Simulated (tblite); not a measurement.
## Run report: C$_{3}$H$_{13}$AlBN, molecular dynamics (part 1 of 3)

C$_{3}$H$_{13}$AlBN, SMILES B[N@@+](C)([AlH3-])CC, computed with GFN2-xTB Langevin dynamics, gas phase (tblite 0.8.0).

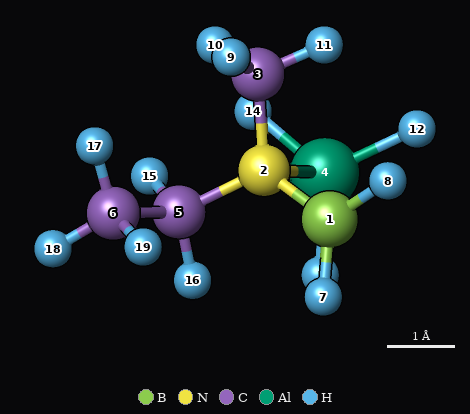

Figure 1. The structure as given in the input (ball-and-stick view, seen at a tilt; atoms are numbered from 1 in the order of the input). Sticks mark near contacts. Bond lengths as drawn: Al–H 1.57 Å, Al–N 2.20 Å, B–H 1.17 Å, B–N 1.41 Å, C–C 1.52 Å, C–H 1.09 to 1.10 Å and C–N 1.46 Å.

Input:
```
{"job": {"kind": "md", "xc": "GFN2-xTB", "basis": "xTB", "temperature": 300, "steps": 2000, "every": 50}, "charge": 0, "multiplicity": 1}
B      0.102182     0.427553     1.672025
N     -0.120581    -0.058875     0.365369
C     -0.608013    -1.417654     0.174323
Al    -1.969966     1.038746    -0.099231
C      0.694224     0.422793    -0.744847
C      2.054957    -0.260486    -0.825203
H      0.732530     1.400724     1.811022
H     -0.328656    -0.166578     2.580240
H      0.162989    -2.156388     0.403082
H     -0.941859    -1.553399    -0.856602
H     -1.461615    -1.583490     0.832858
H     -2.851067     0.543140     1.097596
H     -1.410595     2.501208    -0.082194
H     -2.223025     0.378483    -1.503725
H      0.139995     0.269202    -1.680109
H      0.832702     1.499066    -0.612659
H      1.952889    -1.324139    -1.026769
H      2.641953     0.182361    -1.625832
H      2.591154    -0.133018     0.113194
```

The first line tells a small driver script what to run in tblite; the rest is the geometry in Å.

Launch command:
```bash
OMP_NUM_THREADS=1 python <driver script> task.json out
```

The program's output:
```
t/fs     T/K      E/eV
    0.0   243.7   -498.82057
   25.0   240.1   -498.50343
   50.0   315.3   -498.41942
   75.0   304.7   -498.27666
  100.0   258.0   -498.03002
  125.0   314.7   -498.03504
  150.0   274.9   -497.98346
  175.0   327.9   -498.12409
  200.0   342.4   -498.12822
  225.0   362.7   -497.94868
  250.0   242.6   -497.83126
  275.0   327.0   -498.26605
  300.0   263.8   -498.17096
  325.0   304.8   -498.20886
  350.0   325.8   -498.15060
  375.0   287.5   -497.84966
  400.0   266.0   -497.81884
  425.0   300.7   -498.15712
  450.0   431.4   -498.25307
  475.0   302.6   -498.05446
  500.0   241.3   -498.13227
  525.0   289.1   -498.29130
  550.0   221.8   -498.26170
  575.0   235.9   -498.26057
  600.0   292.5   -498.31192
  625.0   261.3   -498.16656
  650.0   344.9   -498.09284
  675.0   363.0   -498.00627
  700.0   339.3   -498.21323
  725.0   243.8   -498.19888
  750.0   219.9   -498.11380
  775.0   335.9   -498.31384
  800.0   335.5   -498.22454
  825.0   248.2   -498.02864
  850.0   338.4   -498.01458
  875.0   232.0   -497.75875
  900.0   328.6   -497.91332
  925.0   384.2   -498.04923
  950.0   416.9   -497.99192
  975.0   304.5   -497.87735
 1000.0   354.9   -497.92415
```

Trajectory as extended XYZ (Å, eV, eV/Å), 41 frames, from step=0 to step=40:
```
19
Properties=species:S:1:pos:R:3:forces:R:3 step=0 time_fs=0.0 energy=-498.82057 temperature=243.7
B     0.1022    0.4276    1.6720    0.0091  -0.0006   0.0021
N    -0.1206   -0.0589    0.3654    0.0076   0.0016  -0.0021
C    -0.6080   -1.4177    0.1743   -0.0014   0.0048   0.0020
Al   -1.9700    1.0387   -0.0992   -0.0040   0.0010  -0.0028
C     0.6942    0.4228   -0.7448    0.0022   0.0002  -0.0019
C     2.0550   -0.2605   -0.8252   -0.0048  -0.0010   0.0012
H     0.7325    1.4007    1.8110    0.0013   0.0062   0.0029
H    -0.3287   -0.1666    2.5802   -0.0053  -0.0031  -0.0010
H     0.1630   -2.1564    0.4031    0.0006   0.0027  -0.0007
H    -0.9419   -1.5534   -0.8566    0.0037   0.0001  -0.0027
H    -1.4616   -1.5835    0.8329   -0.0043  -0.0057   0.0050
H    -2.8511    0.5431    1.0976    0.0032  -0.0036  -0.0031
H    -1.4106    2.5012   -0.0822   -0.0003   0.0001  -0.0039
H    -2.2230    0.3785   -1.5037   -0.0013   0.0014   0.0032
H     0.1400    0.2692   -1.6801    0.0015  -0.0012  -0.0005
H     0.8327    1.4991   -0.6127   -0.0006  -0.0010   0.0026
H     1.9529   -1.3241   -1.0268   -0.0019   0.0013  -0.0044
H     2.6420    0.1824   -1.6258   -0.0048  -0.0008   0.0060
H     2.5912   -0.1330    0.1132   -0.0007  -0.0024  -0.0019
19
Properties=species:S:1:pos:R:3:forces:R:3 step=1 time_fs=25.0 energy=-498.50343 temperature=240.1
B     0.1221    0.4488    1.7039   -0.2676  -0.5614  -0.3192
N    -0.1665   -0.0767    0.3883    0.5105   0.6272  -0.0833
C    -0.6137   -1.4426    0.1487   -0.6869   0.0354   0.3216
Al   -1.9484    1.0279   -0.0567    0.1120   0.5594  -0.1983
C     0.6780    0.3778   -0.7430    0.1302   0.9428   1.2615
C     2.0303   -0.3267   -0.7653   -0.3098   1.6341   0.5999
H     0.5408    1.5309    1.8908    0.0609  -0.1939  -0.4330
H    -0.0584   -0.2229    2.6478   -0.1848  -0.0753  -0.1254
H     0.1999   -2.1377    0.2743    0.0749  -0.4449   0.5758
H    -0.9720   -1.5992   -0.8661    0.0877   0.4301  -0.3772
H    -1.5185   -1.6565    0.7508    0.7272  -0.0340   0.2041
H    -2.8566    0.7660    1.1787    0.0271  -0.0719   0.1417
H    -1.3096    2.5029   -0.2521   -0.1904  -0.3943   0.0726
H    -2.2758    0.2092   -1.3470   -0.0696   0.0317  -0.1364
H     0.1442    0.2032   -1.6568   -0.3824   0.0536  -0.5925
H     0.8629    1.4842   -0.5938   -0.3001  -0.9982  -0.3198
H     1.9436   -1.3685   -0.7699   -0.0653  -1.4036  -0.2602
H     2.5633    0.0444   -1.6152    0.4297  -0.0644  -0.4712
H     2.5514   -0.0244    0.1361    0.2966  -0.0724   0.1392
19
Properties=species:S:1:pos:R:3:forces:R:3 step=2 time_fs=50.0 energy=-498.41942 temperature=315.3
B     0.0842    0.3610    1.7113    0.1730   0.7393   0.0388
N    -0.2137   -0.1120    0.3957    0.2542   1.2600   0.6919
C    -0.6153   -1.4596    0.3013   -0.8233  -1.9281  -0.5548
Al   -1.9657    1.0637   -0.0278   -0.3877   0.1344   0.1677
C     0.5377    0.3604   -0.7300    1.2710   0.4263  -0.6181
C     1.9130   -0.3091   -0.7328    0.5227  -0.9272  -1.2245
H     0.6490    1.4049    1.9218   -0.3251  -0.6581  -0.4305
H    -0.2485   -0.2790    2.6268    0.0090  -0.1005  -0.0059
H     0.1975   -2.2130    0.4354   -0.5218   0.5408   0.7865
H    -0.9725   -1.7390   -0.6911   -0.2223   0.4771  -0.4778
H    -1.5086   -1.5768    0.9397    0.6417  -0.4074   0.1318
H    -2.6308    0.7168    1.3871    0.0163   0.0880  -0.2181
H    -1.4358    2.5477   -0.2736   -0.0141  -0.3026   0.0499
H    -2.5465    0.2860   -1.2853    0.2374   0.0228   0.1429
H     0.0612    0.1815   -1.7248   -0.1608   0.0012   0.7233
H     0.7230    1.4479   -0.6258   -0.3233  -0.3082  -0.0572
H     1.8098   -1.4368   -0.7517    0.2099   1.2739  -0.2274
H     2.5019    0.0241   -1.6373   -0.5769  -0.4814   0.9601
H     2.4751   -0.0639    0.1584    0.0202   0.1497   0.1214
19
Properties=species:S:1:pos:R:3:forces:R:3 step=3 time_fs=75.0 energy=-498.27666 temperature=304.7
B     0.1280    0.3407    1.7434    0.6919   0.7754   0.8990
N    -0.2275   -0.1632    0.4837    0.5049   0.2931  -1.3154
C    -0.7531   -1.5134    0.3846    0.5362  -0.2983  -1.0768
Al   -2.0318    1.0876   -0.0115   -0.1509  -0.6046   0.2371
C     0.4850    0.2933   -0.7227    0.2745  -0.0057  -1.2346
C     1.9222   -0.2382   -0.8167    0.0047  -1.5134   0.2385
H     1.0051    1.2504    1.8183   -1.3280  -1.1360  -0.0371
H    -0.3976   -0.1675    2.7131    0.5899   0.4564  -0.7198
H    -0.0340   -2.2889    0.6524   -0.0121   0.1756   1.0358
H    -0.9363   -1.8435   -0.6427   -0.4401   0.7237  -0.3222
H    -1.6815   -1.4940    0.9071   -0.5447  -0.5718   0.6030
H    -2.8563    0.7480    1.2758   -0.0324  -0.0634  -0.0167
H    -1.4838    2.4944   -0.1175    0.2540   0.5470  -0.0610
H    -2.3503    0.2989   -1.3236   -0.0724  -0.0281  -0.0580
H    -0.0542    0.0085   -1.7079    0.4274   0.0998   1.5305
H     0.5155    1.3833   -0.7497   -0.1025   0.2017   0.3070
H     1.7988   -1.3481   -0.9149    0.4714   0.7030   0.2239
H     2.5151    0.0631   -1.6896   -0.5648   0.2847   0.2610
H     2.5188   -0.0319    0.0936   -0.5071  -0.0390  -0.4940
19
Properties=species:S:1:pos:R:3:forces:R:3 step=4 time_fs=100.0 energy=-498.03002 temperature=258.0
B     0.1956    0.2997    1.7154    0.2848   0.7416   0.6901
N    -0.2068   -0.2550    0.4975    0.2946   0.2116  -1.7411
C    -0.8508   -1.5756    0.4172    0.3173   0.4575   0.0145
Al   -2.0783    1.0774   -0.0259    0.6664  -0.5425  -0.9964
C     0.5172    0.1661   -0.7150   -1.0024  -0.0308  -2.0083
C     1.9627   -0.2604   -0.9133   -0.0325   0.2192   1.2811
H     0.7700    1.4255    1.6962   -0.6766  -1.6417   0.1657
H    -0.0549   -0.3712    2.6852    0.2125   0.7517  -0.3970
H    -0.2411   -2.3111    0.8894    0.6014  -0.6184   0.5848
H    -1.0300   -1.9725   -0.5819   -0.0828   0.6569  -0.1974
H    -1.7772   -1.5024    0.9674   -0.4531  -0.0861   0.0086
H    -3.0043    0.5584    1.0332   -0.4840  -0.2016   0.6080
H    -1.4085    2.4382    0.0735    0.1215   0.4677   0.0835
H    -2.2483    0.4801   -1.5206   -0.1034   0.1149   0.4120
H    -0.1055   -0.0382   -1.7085    0.9382  -0.2065   1.8870
H     0.6430    1.2394   -0.7845   -0.6402   0.6539   0.6712
H     2.1356   -1.2709   -1.1010   -0.1468  -2.0528   0.2045
H     2.3207    0.1727   -1.8059    0.4714   1.1010  -0.7820
H     2.5739    0.0333   -0.0399   -0.2863   0.0042  -0.4889
19
Properties=species:S:1:pos:R:3:forces:R:3 step=5 time_fs=125.0 energy=-498.03504 temperature=314.7
B     0.2325    0.2072    1.6637    1.1996   0.6133   0.7901
N    -0.2093   -0.3685    0.4904   -0.5366   0.5389  -2.0722
C    -0.8460   -1.6982    0.4515    0.6983   0.0778   0.7298
Al   -2.0198    1.0066   -0.0832   -0.4441  -0.2599   0.3839
C     0.4433    0.1028   -0.7757   -0.6531  -2.9901  -0.9801
C     1.8892   -0.3944   -0.8349   -0.6989   1.2637  -1.4683
H     1.1070    1.0945    1.5065   -1.2839  -0.8752   0.6483
H    -0.0830   -0.3656    2.6616    0.2821   0.6322  -0.2442
H    -0.3422   -2.3524    1.1887   -0.1158   0.2102  -0.3891
H    -0.8011   -2.1718   -0.5145    0.1743   0.0658  -0.4092
H    -1.8885   -1.6563    0.7518   -0.2808   0.3115  -0.0013
H    -3.0050    0.3651    1.0371    0.3140   0.1342  -0.3410
H    -1.6047    2.4870    0.2076    0.1954  -0.1004  -0.0924
H    -2.2343    0.5520   -1.5959    0.0389   0.0255   0.2564
H    -0.1410   -0.3369   -1.6914    0.8177   0.4893   1.4097
H     0.4999    1.1462   -0.9873   -0.5326   1.0381   0.7091
H     2.0309   -1.4050   -1.0076   -0.2869  -2.2175   0.0108
H     2.3143    0.0553   -1.7234    0.4204   0.4513  -0.0837
H     2.4295   -0.1305    0.0209    0.6921   0.5912   1.1433
19
Properties=species:S:1:pos:R:3:forces:R:3 step=6 time_fs=150.0 energy=-497.98346 temperature=274.9
B     0.2774    0.0817    1.6366    0.2534   1.7131   1.1820
N    -0.2793   -0.4135    0.4761    0.1072   0.5098  -2.3248
C    -0.7567   -1.7665    0.4282    0.0207  -1.1191   0.2371
Al   -1.9918    0.8927   -0.1358    0.6167   0.3104   0.7639
C     0.3252   -0.0405   -0.8522    1.2194  -1.9993   0.7444
C     1.8030   -0.5315   -0.8012    0.4349  -1.3680  -2.5235
H     0.7531    1.2398    1.5460   -0.3683  -1.5666   0.4218
H     0.1054   -0.5776    2.6271    0.3291   0.6621  -0.4409
H    -0.2237   -2.4306    1.1337    0.1911   0.2320  -0.4780
H    -0.6740   -2.1471   -0.5979   -0.1496  -0.2273   0.4636
H    -1.7839   -1.8513    0.7671   -0.5301   0.3110  -0.1892
H    -2.8272    0.4077    1.1290   -0.0597   0.1094  -0.2960
H    -1.1148    2.2411   -0.0826   -0.4688  -0.1094   0.0895
H    -2.2507    0.4102   -1.5712   -0.3309  -0.2263  -0.2355
H    -0.2188   -0.5933   -1.6202    0.0787   0.0507  -0.1118
H     0.2921    0.9913   -1.1500   -0.0501   0.6474   0.5044
H     1.9528   -1.6831   -0.7778   -0.7312   1.7625   0.2377
H     2.3823   -0.2583   -1.7599   -0.9547  -0.0462   1.3211
H     2.3011   -0.1122    0.0333    0.3921   0.3539   0.6342
19
Properties=species:S:1:pos:R:3:forces:R:3 step=7 time_fs=175.0 energy=-498.12409 temperature=327.9
B     0.1373    0.0805    1.5711    0.1482   0.0697   0.6153
N    -0.3088   -0.5292    0.3552    0.6651   0.7101   0.4788
C    -0.7949   -1.8914    0.4119   -1.4781  -0.1772  -0.2463
Al   -1.9607    0.7788   -0.1394   -0.1918   0.2242  -0.6029
C     0.3585   -0.1838   -0.9029    1.0412   0.9503   1.2951
C     1.8300   -0.5855   -0.8675    0.5023  -1.6287   1.7486
H     0.8365    1.0983    1.7076   -0.8930  -1.1564  -0.5252
H    -0.1775   -0.5557    2.5407    0.2321   0.5895  -0.3344
H    -0.3030   -2.5290    1.1243    1.0398  -0.2919  -0.1963
H    -0.8059   -2.2644   -0.6354   -0.1358  -0.2328   0.9570
H    -1.8256   -1.9351    0.8640    0.2922   0.4776  -0.8876
H    -2.8418    0.6091    1.0429   -0.4374  -0.1438   1.0122
H    -1.3868    2.2505   -0.3321    0.1089  -0.2575  -0.0880
H    -2.5279   -0.1212   -1.3084    0.3149   0.0866  -0.1682
H    -0.1629   -0.6051   -1.7227   -0.5079  -0.4213  -0.8937
H     0.3094    0.9297   -0.9488    0.0036  -0.3940  -0.3188
H     1.9556   -1.7150   -0.5368   -0.3344   2.1026  -0.5675
H     2.3331   -0.4953   -1.8047    0.0942   0.1840  -0.5798
H     2.3671    0.0409   -0.1054   -0.4638  -0.6911  -0.6985
19
Properties=species:S:1:pos:R:3:forces:R:3 step=8 time_fs=200.0 energy=-498.12822 temperature=342.4
B    -0.0735    0.1036    1.5298    1.1050   0.5322  -0.9107
N    -0.2619   -0.6411    0.2841   -0.2229   0.0160   2.1413
C    -0.9314   -1.9494    0.3624   -0.9718   0.8677   1.3328
Al   -2.0408    0.6415   -0.1661    0.5597   0.2435  -0.6912
C     0.4956   -0.3224   -0.9136   -1.4379   1.4690   0.6652
C     1.9432   -0.5927   -0.9003    1.4691   1.4896   0.6566
H     0.7192    1.0796    1.5146   -1.0130  -1.1527  -0.1830
H    -0.5293   -0.1622    2.5971    0.0519  -0.2447  -0.7330
H    -0.4443   -2.7124    0.9870    0.5437   0.1420  -0.7970
H    -1.2513   -2.2611   -0.6309    0.1944  -0.2481   0.2353
H    -1.8438   -1.7478    1.0096    0.3369  -0.1618  -0.9354
H    -2.8330    0.3367    1.0896   -0.4230  -0.1048   0.4277
H    -1.4835    2.0893   -0.4347   -0.0145  -0.0311   0.2099
H    -2.2314   -0.1222   -1.5236   -0.2207  -0.1289   0.0621
H     0.0637   -0.8219   -1.7599   -0.4607  -0.3502  -0.3992
H     0.2574    0.7751   -1.0080    0.5214  -0.5460  -0.4648
H     2.1693   -1.5749   -0.6042    0.2514  -1.1967   0.6171
H     2.3154   -0.4643   -1.8774    0.3785   0.0025  -1.4330
H     2.5547    0.1415   -0.3278   -0.6472  -0.5973   0.1991
19
Properties=species:S:1:pos:R:3:forces:R:3 step=9 time_fs=225.0 energy=-497.94868 temperature=362.7
B    -0.1722    0.1391    1.5053    0.5407   1.0839  -0.7714
N    -0.2768   -0.6501    0.2984   -0.7328   0.0191   2.5475
C    -0.9937   -1.9074    0.3372    0.8703  -0.8152   0.4898
Al   -2.1590    0.5797   -0.1995   -0.4434  -0.0600   1.7434
C     0.5271   -0.4115   -0.8499   -0.6851   0.9374  -1.6930
C     2.0281   -0.6940   -0.8697   -0.4535   1.6596  -2.2554
H     0.4473    1.2256    1.3923   -0.4936  -1.4528   0.1920
H    -0.7047   -0.0797    2.5533    0.2716  -0.2579  -0.7896
H    -0.4400   -2.7489    0.8020    0.3129   0.3220  -0.4502
H    -1.2771   -2.1671   -0.6692   -0.2005  -0.2968  -0.3133
H    -1.8628   -1.8499    0.9643   -0.7065   0.4879   0.1415
H    -3.2151    0.1277    1.0659    0.6040   0.2589  -0.7013
H    -1.5049    1.9874   -0.0442   -0.0667   0.0641  -0.3404
H    -2.4260   -0.1972   -1.4558    0.0049  -0.1744  -0.7981
H     0.1036   -0.9931   -1.7267    0.2057   0.4440   0.8045
H     0.2554    0.6767   -1.0597    0.9155  -0.7045  -0.2698
H     2.2775   -1.6613   -0.5996    0.1776  -1.9277   0.2863
H     2.3655   -0.4689   -1.9279   -0.4307  -0.6811   0.8509
H     2.6600   -0.0523   -0.3320    0.3096   1.0936   1.3266
19
Properties=species:S:1:pos:R:3:forces:R:3 step=10 time_fs=250.0 energy=-497.83126 temperature=242.6
B    -0.1203    0.1493    1.4487    1.0019  -0.2108  -0.0124
N    -0.3041   -0.6349    0.2790   -0.1473  -0.1312   0.3948
C    -0.9677   -1.9508    0.3212    4.1973  -0.3316  -1.9462
Al   -2.2197    0.5509   -0.1403   -0.4520   0.2715  -0.1147
C     0.5644   -0.3978   -0.8714   -0.6674   1.4139  -0.9090
C     2.0365   -0.8416   -0.7626    0.7516   0.3164  -0.1910
H     0.7543    1.0496    1.5405   -1.3383  -1.0824  -0.2500
H    -0.6512   -0.3807    2.3406   -0.0703   0.5365   0.4965
H    -0.1803   -2.7052    0.6171   -0.4878   0.3973  -0.2746
H    -1.2452   -2.1948   -0.7017   -0.4152  -0.0752   0.0069
H    -1.7104   -2.0680    0.9949   -2.4923   0.2464   1.9002
H    -3.3478    0.1621    1.0486    0.7348   0.0271  -0.6167
H    -1.8276    2.0908   -0.2863    0.1145  -0.3268   0.2754
H    -2.2083   -0.1245   -1.5890   -0.1978  -0.0744   0.2830
H     0.0847   -0.7419   -1.8307    0.4055  -0.0771   0.8672
H     0.4366    0.7386   -0.8892    0.9262  -0.9931  -0.5833
H     2.1963   -1.9234   -0.5429   -0.4182   0.7283  -0.6929
H     2.7122   -0.4810   -1.6270   -1.4839  -0.8487   1.0000
H     2.4649   -0.3433    0.0970    0.0388   0.2141   0.3670
19
Properties=species:S:1:pos:R:3:forces:R:3 step=11 time_fs=275.0 energy=-498.26605 temperature=327.0
B    -0.0594    0.0571    1.4603    0.8087   1.5229  -0.1199
N    -0.3101   -0.5793    0.2430   -0.3646  -0.8789   0.9120
C    -0.8330   -1.9483    0.3021   -0.3302  -0.3299  -0.5410
Al   -2.2298    0.5003   -0.1014    0.2540  -0.5882  -0.4945
C     0.5937   -0.2852   -0.8431   -0.5249  -0.8131  -0.7788
C     1.9435   -0.9516   -0.6667    0.2246  -1.4430   2.6461
H     0.6792    1.0309    1.3831   -0.6667  -0.8361   0.4199
H    -0.5920   -0.3349    2.3961   -0.0486   0.0000   0.5774
H    -0.0428   -2.7004    0.2691    0.2230   0.1340   0.0621
H    -1.4604   -2.1471   -0.5984    0.0440   0.2406   0.5638
H    -1.4076   -2.1504    1.2324    0.2742   0.4527  -0.7506
H    -2.9829   -0.2899    1.0072   -0.2279   0.1855   0.1090
H    -1.7362    1.9785    0.0952   -0.0925  -0.0336  -0.0652
H    -2.4268   -0.1443   -1.5887    0.1353   0.3582   0.3905
H     0.1798   -0.7625   -1.7194   -0.4086  -0.0182  -0.7379
H     0.5173    0.7933   -1.0092    0.6964  -0.0523   0.1190
H     1.8225   -2.1134   -0.5968    0.1677   2.0515  -0.2994
H     2.6808   -0.7300   -1.3768    0.5126   0.2719  -1.3521
H     2.4307   -0.6545    0.3075   -0.6765  -0.2238  -0.6603
19
Properties=species:S:1:pos:R:3:forces:R:3 step=12 time_fs=300.0 energy=-498.17096 temperature=263.8
B     0.0037    0.0501    1.5912    0.6150   1.2147  -2.0185
N    -0.2894   -0.5535    0.2997    0.1097  -1.2250   1.5499
C    -0.7102   -1.9622    0.2715   -3.1929   0.8434   1.1065
Al   -2.2018    0.4407   -0.0438    0.2219   0.3507  -0.4037
C     0.6076   -0.3097   -0.8059    0.4484   0.6579   0.6018
C     1.9348   -1.0200   -0.6277    1.3494   0.7646   0.2613
H     0.6823    1.0320    1.4383   -0.2700  -0.4937   0.4642
H    -0.4193   -0.2191    2.6130   -0.3291  -0.5354   0.3976
H     0.0451   -2.7045    0.2076    0.8319  -0.2857   0.5197
H    -1.3342   -2.1233   -0.6403    0.0240   0.1930   0.4517
H    -1.4349   -2.0862    1.2167    1.5578  -0.1790  -1.9252
H    -3.2086   -0.1995    0.8714   -0.3543  -0.4716   0.5324
H    -1.8053    1.8959    0.3442    0.1484   0.1177  -0.0402
H    -2.3532    0.0558   -1.5466    0.1804  -0.0704  -0.1449
H     0.1253   -0.5373   -1.7245   -0.5166  -0.4758  -0.8989
H     0.8060    0.7695   -0.8126    0.0515  -0.0375  -0.1117
H     2.0172   -2.1037   -0.6456   -0.6824   0.0436   0.3355
H     2.6078   -0.7276   -1.4297    0.0342   0.2781  -0.2191
H     2.3857   -0.5960    0.3005   -0.2274  -0.6894  -0.4582
```

The tblite run behind this (19 atoms in its input) took 10 s (wall time) on one thread of Arm Neoverse V2, with a peak memory of 0.18 GiB. The host was shared, so the time is rough.
